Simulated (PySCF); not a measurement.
**C2H7F3O2Si3: density, localisation and related maps**

```
atom    x (Å)    y (Å)    z (Å)
   F  -2.6925   1.1728   0.9903
   C  -1.3938   0.9849   0.6532
   F  -0.8012   0.5467   1.7839
   F  -0.9005   2.2279   0.4511
   C  -1.2176   0.0746  -0.4978
  Si  -1.3834  -1.8043  -0.0938
   O   0.2002  -1.9618  -0.5588
  Si   0.5941  -0.3957  -0.9549
   O   1.7421   0.2028  -0.0292
  Si   2.4658   0.7529   1.3395
   H  -1.8286   0.4574  -1.3124
   H  -1.5239  -2.1454   1.3090
   H  -2.2333  -2.4972  -1.0477
   H   0.9854  -0.2758  -2.3403
   H   3.8834   0.5594   1.0424
   H   2.0093  -0.0462   2.4721
   H   2.0877   2.1591   1.4330
```

Geometry: GFN2-xTB.

These are results of PBE0/pcSseg-1, SCF density, gas phase, non-relativistic (PySCF), not measurements.

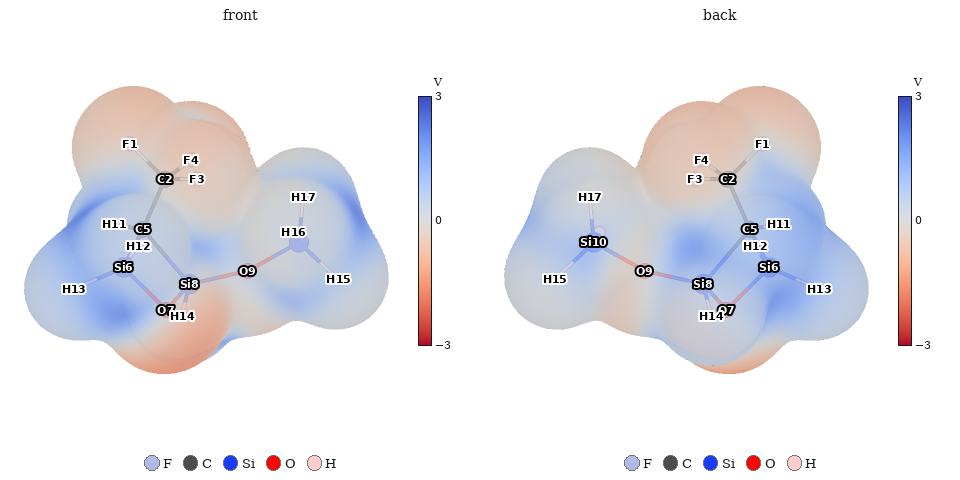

Figure 1. The electrostatic potential painted on the density surface at 0.002 e/bohr³, seen from the front and from behind; the colour scale runs from red (negative) to blue (positive).

Q: Where is the surface potential most negative and most positive?

A: The most negative region (about −1.4 V) lies over O7, the most positive (about +2.0 V) over Si6 and Si10. O7 is a likely acceptor of a hydrogen bond.

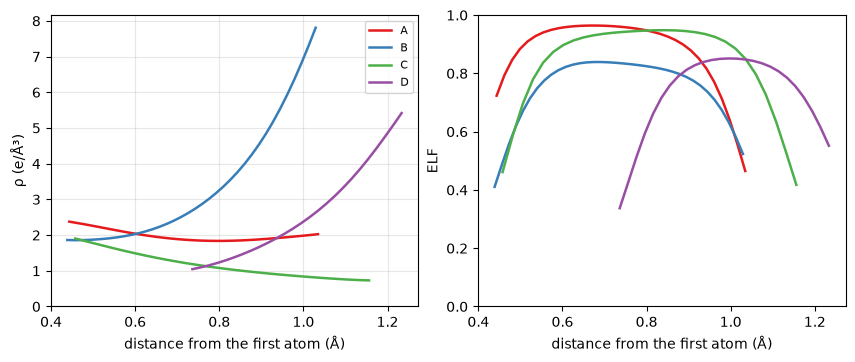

Figure 2. Total electron density and electron localisation function along straight lines between neighbouring atoms. The curves leave out the atomic cores.

Q: Which curve belongs to which contact (C–C, C–F, C–Si and Si–O)? The first atom named is at distance zero.

A: Curve A: C–C (1.48 Å): the density is about 1.9 e/Å³ at the midpoint; the ELF peaks at about 0.95 between the atoms, as expected for a covalent bond. Curve B: C–F (1.35 Å): ρ at the midpoint is about 2.3 e/Å³, with its minimum of 1.9 e/Å³ about 0.5 Å from C; the ELF peaks at about 0.85 between the atoms, as expected for a polar covalent bond. Curve C: C–Si (1.93 Å): ρ at the midpoint is about 0.88 e/Å³; the ELF peaks at about 0.95 between the atoms, as expected for a shared electron pair. Curve D: Si–O (1.59 Å): ρ at the midpoint is about 1.2 e/Å³; the ELF peaks at about 0.85 between the atoms; a polar covalent bond.

Timing: the PBE0/pcSseg-1 NMR shielding run behind this (17 atoms in its input) needed 51 s of wall time on one thread of Arm Neoverse V2, with a peak memory of 1.1 GiB. The host was shared with other jobs, which can slow a run.
